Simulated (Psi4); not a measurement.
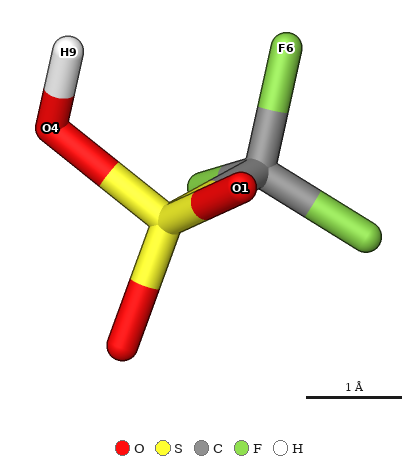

The structure as given in the input (stick view, seen at a tilt; atoms are numbered from 1 in the order of the input).

# CHF3O3S: single-point calculation

- system: CHF3O3S
- method: TPSSh/def2-SVP, RKS, dispersion D3(BJ) (Psi4 1.11)

Input file (job.in):
```
memory 1.6 GB

molecule system {
  O
  S 1 R2
  O 2 R3 1 A3
  O 2 R4 3 A4 1 D4
  C 2 R5 3 A5 4 D5
  F 5 R6 2 A6 3 D6
  F 5 R7 6 A7 2 D7
  F 5 R8 7 A8 6 D8
  H 4 R9 2 A9 3 D9

  R2 = 1.421586
  R3 = 1.413858
  A3 = 123.84682
  R4 = 1.577321
  A4 = 107.43935
  D4 = -128.88655
  R5 = 1.848146
  A5 = 107.19936
  D5 = -106.17203
  R6 = 1.327355
  A6 = 109.35718
  D6 = 170.03133
  R7 = 1.319766
  A7 = 109.40843
  D7 = -119.01938
  R8 = 1.1215
  A8 = 109.69541
  D8 = 119.80667
  R9 = 0.968371
  A9 = 109.34962
  D9 = 156.2232
  symmetry c1
}

set globals {
  basis def2-SVP
}

E, wfn = energy("tpssh-d3bj", return_wfn=True)
```

Hardware: 1 thread of AMD EPYC (Zen 3), 176 GiB of memory available, shared host.

Launched with:
```bash
psi4 -n 1 job.in job.out
```

Log:
```
Psi4 1.11 release

   => Loading Basis Set <=

    Name: DEF2-SVP
    Role: ORBITAL
    Keyword: BASIS

   => TPSSH-D3(BJ): Empirical Dispersion <=

        s6 =       1.000000
        s8 =       2.238200
        a1 =       0.452900
        a2 =       4.655000

         ---------------------------------------------------------
                                   SCF
                              RKS Reference
                        1 Threads,   1525 MiB Core
         ---------------------------------------------------------

  ==> Geometry <==

    Molecular point group: c1
    Full point group: C1

    Geometry (in Angstrom), charge = 0, multiplicity = 1:

       Center              X                  Y                   Z               Mass
    ------------   -----------------  -----------------  -----------------  -----------------
         O            0.662894381603    -0.541578311088    -1.675210630625    15.994914619570
         S            0.662894381603    -0.541578311088    -0.253624630625    31.972071174400
         O            0.662894381603    -1.715829241026     0.533858193127    15.994914619570
         O            1.834231261134     0.377198543422     0.267681942621    15.994914619570
         C           -0.784353133546     0.475495320050     0.281799963556    12.000000000000
         F           -0.705741443319     1.678827069306    -0.272892923920    18.998403162730
         F           -1.892417825287    -0.119936070075    -0.117494906591    18.998403162730
         F           -0.794300773001     0.583198580806     1.398072019147    18.998403162730
         H            2.108703677008     0.979274720509    -0.439362301787     1.007825032230

  Running in c1 symmetry.

  Rotational constants: A =      0.09339  B =      0.05469  C =      0.05304 [cm^-1]
  Rotational constants: A =   2799.84488  B =   1639.63637  C =   1590.14583 [MHz]
  Nuclear repulsion =  582.234663636886239

  Charge       = 0
  Multiplicity = 1
  Electrons    = 74
  Nalpha       = 37
  Nbeta        = 37

  ==> Algorithm <==

  SCF Algorithm Type is DF.
  DIIS enabled.
  MOM disabled.
  Fractional occupation disabled.
  Guess Type is SAD.
  Energy threshold   = 1.00e-06
  Density threshold  = 1.00e-06
  Integral threshold = 1.00e-12

  ==> Primary Basis <==

  Basis Set: DEF2-SVP
    Blend: DEF2-SVP
    Number of shells: 53
    Number of basis functions: 121
    Number of Cartesian functions: 129
    Spherical Harmonics?: true
    Max angular momentum: 2

  ==> DFT Potential <==

   => LibXC <=

    Version 7.1.2

   => Composite Functional: TPSSH-D3BJ2B <=

    TPSSh-d3bj2b Hyb-GGA Exchange-Correlation Functional

    Deriv               =              1
    GGA                 =           TRUE
    Meta                =           TRUE

    Exchange Hybrid     =           TRUE
    MP2 Hybrid          =          FALSE

   => Exchange Functionals <=

    0.9000   Tao, Perdew, Staroverov & Scuseria

   => Exact (HF) Exchange <=

    0.1000               HF

   => Correlation Functionals <=

    1.0000   Tao, Perdew, Staroverov & Scuseria

   => LibXC Density Thresholds  <==

    XC_HYB_MGGA_XC_TPSSH:  1.00E-15

   => Molecular Quadrature <=

    Radial Scheme          =       TREUTLER
    Pruning Scheme         =           NONE
    Nuclear Scheme         =       TREUTLER

    Blocking Scheme        =         OCTREE
    BS radius alpha        =              1
    Pruning alpha          =              1
    Radial Points          =             75
    Spherical Points       =            302
    Total Points           =         190944
    Total Blocks           =           1463
    Max Points             =            256
    Max Functions          =            116
    Weights Tolerance      =       1.00E-15

   => Loading Basis Set <=

    Name: (DEF2-SVP AUX)
    Role: JKFIT
    Keyword: DF_BASIS_SCF

  ==> Integral Setup <==

  DFHelper Memory: AOs need 0.079 GiB; user supplied 0.079 GiB.
  SCF_SUBTYPE=INCORE selected. In-core MEM_DF algorithm will be used.
  Using in-core AOs.

  ==> MemDFJK: Density-Fitted J/K Matrices <==

    J tasked:                   Yes
    K tasked:                   Yes
    wK tasked:                   No
    Memory [MiB]:                80
    Algorithm:                 Core
    Schwarz Cutoff:           1E-12
    Mask sparsity (%):       3.4014
    Fitting Condition:        1E-10

   => Auxiliary Basis Set <=

  Basis Set: (DEF2-SVP AUX)
    Blend: DEF2-UNIVERSAL-JKFIT
    Number of shells: 219
    Number of basis functions: 683
    Number of Cartesian functions: 822
    Spherical Harmonics?: true
    Max angular momentum: 4

  Cached 50.0% of DFT collocation blocks in 0.602 [GiB].

  Minimum eigenvalue in the overlap matrix is 4.8199497442E-03.
  Reciprocal condition number of the overlap matrix is 1.0687316813E-03.
    Using symmetric orthogonalization.

  ==> Pre-Iterations <==

  SCF Guess: Superposition of Atomic Densities via on-the-fly atomic UHF (no occupation information).

   -------------------------
    Irrep   Nso     Nmo
   -------------------------
     A        121     121
   -------------------------
    Total     121     121
   -------------------------

  ==> Iterations <==

                           Total Energy        Delta E     RMS |[F,P]|

   @DF-RKS iter SAD:  -962.25654824136018   -9.62257e+02   0.00000e+00
   @DF-RKS iter   1:  -961.01201254834268    1.24454e+00   8.76821e-03 DIIS/ADIIS
   @DF-RKS iter   2:  -959.94744005776215    1.06457e+00   1.63529e-02 DIIS/ADIIS
   @DF-RKS iter   3:  -961.38685429510758   -1.43941e+00   1.97645e-03 DIIS/ADIIS
   @DF-RKS iter   4:  -961.40389244505343   -1.70381e-02   9.69748e-04 DIIS/ADIIS
   @DF-RKS iter   5:  -961.40856339905667   -4.67095e-03   2.80765e-04 DIIS/ADIIS
   @DF-RKS iter   6:  -961.40900317461444   -4.39776e-04   5.77001e-05 DIIS
   @DF-RKS iter   7:  -961.40901685971130   -1.36851e-05   3.13430e-05 DIIS
   @DF-RKS iter   8:  -961.40902225426873   -5.39456e-06   5.92128e-06 DIIS
   @DF-RKS iter   9:  -961.40902245776022   -2.03491e-07   1.16878e-06 DIIS
   @DF-RKS iter  10:  -961.40902246324924   -5.48903e-09   5.03336e-07 DIIS
  Energy and wave function converged.

  ==> Post-Iterations <==

   Electrons on quadrature grid:
      Ntotal   =   73.9999927148 ; deviation = -7.285e-06

    Orbital Energies [Eh]
    ---------------------

    Doubly Occupied:

       1A    -88.955196     2A    -24.719289     3A    -24.659633
       4A    -24.657368     5A    -19.147574     6A    -19.084985
       7A    -19.081207     8A    -10.398139     9A     -8.094242
      10A     -6.050977    11A     -6.049000    12A     -6.046987
      13A     -1.422744    14A     -1.249532    15A     -1.215546
      16A     -1.162003    17A     -1.048437    18A     -1.020154
      19A     -0.754554    20A     -0.699809    21A     -0.648647
      22A     -0.638041    23A     -0.637749    24A     -0.533707
      25A     -0.502711    26A     -0.498859    27A     -0.485243
      28A     -0.467617    29A     -0.451715    30A     -0.437680
      31A     -0.434838    32A     -0.414412    33A     -0.384266
      34A     -0.359449    35A     -0.340904    36A     -0.320190
      37A     -0.314382

    Virtual:

      38A      0.013097    39A      0.043341    40A      0.063277
      41A      0.078844    42A      0.092165    43A      0.199679
      44A      0.206899    45A      0.250164    46A      0.370513
      47A      0.396137    48A      0.406274    49A      0.478322
      50A      0.536773    51A      0.575445    52A      0.598982
      53A      0.619936    54A      0.642099    55A      0.681477
      56A      0.714653    57A      0.812518    58A      0.818894
      59A      0.856613    60A      0.914311    61A      0.947368
      62A      0.965222    63A      0.984378    64A      1.004306
      65A      1.010451    66A      1.035948    67A      1.065634
      68A      1.096576    69A      1.132756    70A      1.149506
      71A      1.172509    72A      1.210511    73A      1.213561
      74A      1.288840    75A      1.334949    76A      1.348880
      77A      1.361027    78A      1.371620    79A      1.379432
      80A      1.431253    81A      1.534083    82A      1.550277
      83A      1.606518    84A      1.714792    85A      1.818812
      86A      1.849951    87A      1.897868    88A      1.934166
      89A      1.991952    90A      2.147811    91A      2.282661
      92A      2.560686    93A      2.576873    94A      2.595422
      95A      2.620611    96A      2.636962    97A      2.656413
      98A      2.760705    99A      2.776513   100A      2.871507
     101A      2.934515   102A      2.940407   103A      2.946627
     104A      2.971479   105A      2.985310   106A      3.010612
     107A      3.018418   108A      3.031104   109A      3.035890
     110A      3.105759   111A      3.171354   112A      3.192761
     113A      3.352639   114A      3.435290   115A      3.454683
     116A      3.643165   117A      3.656478   118A      3.666840
     119A      3.750655   120A      3.918233   121A      4.030949

    Final Occupation by Irrep:
              A
    DOCC [    37 ]
    NA   [    37 ]
    NB   [    37 ]

  @DF-RKS Final Energy:  -961.40902246324924

   => Energetics <=

    Nuclear Repulsion Energy =            582.2346636368862391
    One-Electron Energy =               -2485.5779389552626526
    Two-Electron Energy =                1022.3806073411740272
    DFT Exchange-Correlation Energy =     -80.4373684757139245
    Empirical Dispersion Energy =          -0.0089860103328333
    VV10 Nonlocal Energy =                  0.0000000000000000
    Total Energy =                       -961.4090224632492436

Computation Completed

Properties will be evaluated at   0.000000,   0.000000,   0.000000 [a0]

Properties computed using the SCF density matrix

 Multipole Moments:

 ------------------------------------------------------------------------------------
     Multipole            Electronic (a.u.)      Nuclear  (a.u.)        Total (a.u.)
 ------------------------------------------------------------------------------------

 L = 1.  Multiply by 2.5417464519 to convert [e a0] to [Debye]
 Dipole X            :         -4.9238159            5.2098139            0.2859981
 Dipole Y            :          2.2088250           -1.1260352            1.0827897
 Dipole Z            :          1.6643879           -1.3733828            0.2910051
 Magnitude           :                                                    1.1571138

 ------------------------------------------------------------------------------------

	total time  =         48 seconds =       0.80 minutes

    Psi4 run time: 0:00:48.53
```

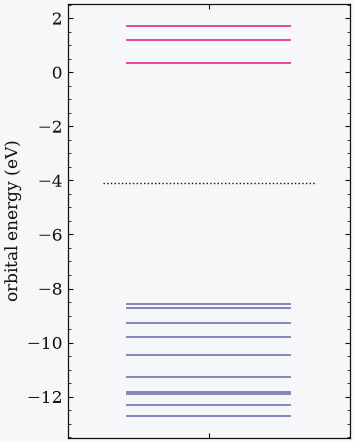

Orbital energies near the frontier; the dotted line parts filled from empty levels, and levels within 0.02 eV of each other stand side by side. Highest filled −8.55 eV, lowest empty 0.36 eV, 8.91 eV apart.

Summary:

| quantity | value |
| --- | --- |
| outcome | converged |
| total energy | −961.409022 hartree |
| dispersion energy | −0.008986 hartree |
| basis functions | 121 |
| HOMO | −8.55 eV |
| LUMO | 0.36 eV |
| dipole moment | 2.94 D |
| wall time | 52 s |
| peak memory | 0.91 GiB |
